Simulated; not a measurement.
**CH₂CaNaS (charge −1, triplet): density, localisation and related maps**

```xyz
6

C    -1.3504   -1.7969   -2.5762
Ca   -3.5363   -1.5637   -1.7475
Na    1.0689   -3.0841   -1.8749
S    -1.4277   -2.7856   -0.9787
H    -0.5920   -0.9954   -2.5038
H    -1.0988   -2.4527   -3.4304
```

Geometry: PBE0-D3(BJ)/def2-SVPD; the highest occupied orbital lies above zero, a sign that basis and functional describe the outermost electron poorly.

The calculation used isolated molecule in a Gaussian basis; Kohn-Sham density functional theory, functional PBE0.

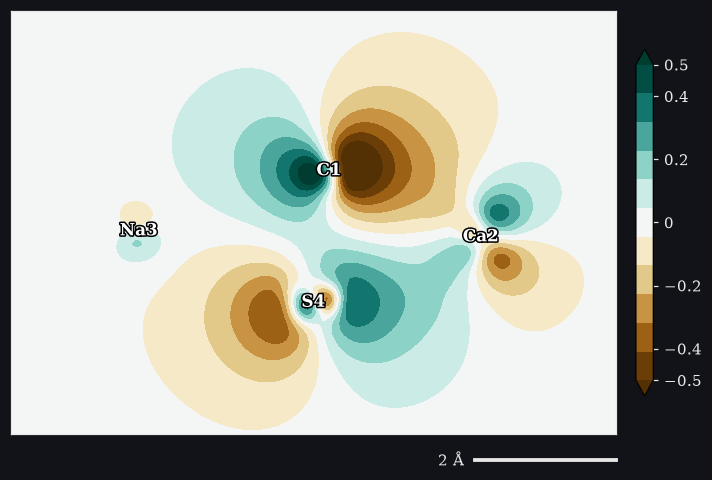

Figure 1. The HOMO (β) on the plane of atoms Ca2, S4 and Na3 (values in Å⁻³ᐟ²; the overall sign is arbitrary).

Describe this orbital and give its energy.

Answer. By Hirshfeld shares it lies mainly on C1 (about 40 %), S4 (about 30 %) and Ca2 (about 20 %); π-antibonding (π*) across C1–S4. Its energy is −1.68 eV.

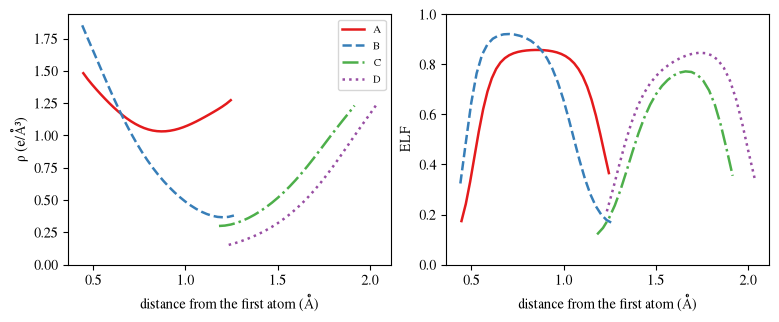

Figure 2. Electron density and electron localisation function along straight lines between neighbouring atoms. The curves leave out the atomic cores.

Which curve belongs to which contact (Ca–S, C–Ca, C–S and Na–S)? The first atom named is at distance zero.

Answer. Curve A: C–S (1.88 Å): ρ at the midpoint is about 1 e/Å³; the ELF peaks at about 0.85 between the atoms; localised, covalent bonding. Curve B: C–Ca (2.35 Å): ρ is about 0.37 e/Å³ halfway; the ELF peaks at about 0.90 in the valence shell of C, 0.7 Å from its nucleus, and is about 0.25 at the midpoint. Curve C: Ca–S (2.56 Å): ρ at the midpoint is about 0.32 e/Å³; the ELF peaks at about 0.75 in the valence shell of S, 0.9 Å from its nucleus, and is about 0.25 at the midpoint (an ionic contact with no shared pair). Curve D: Na–S (2.67 Å): ρ at the midpoint is about 0.2 e/Å³; the ELF peaks at about 0.85 in the valence shell of S, 0.9 Å from its nucleus, and falls to about 0.05 next to Na: a closed-shell, largely ionic contact.

Time and hardware: the run behind this (6 atoms in its input) took 16 s of wall time on 2 threads of Arm Neoverse V2. Command: `dft run input.yaml --threads 2 --pin off --max-ram 4350MiB --events-out events.jsonl --progress --plain --runs-dir runs`. The host was shared, and the program was a development build.
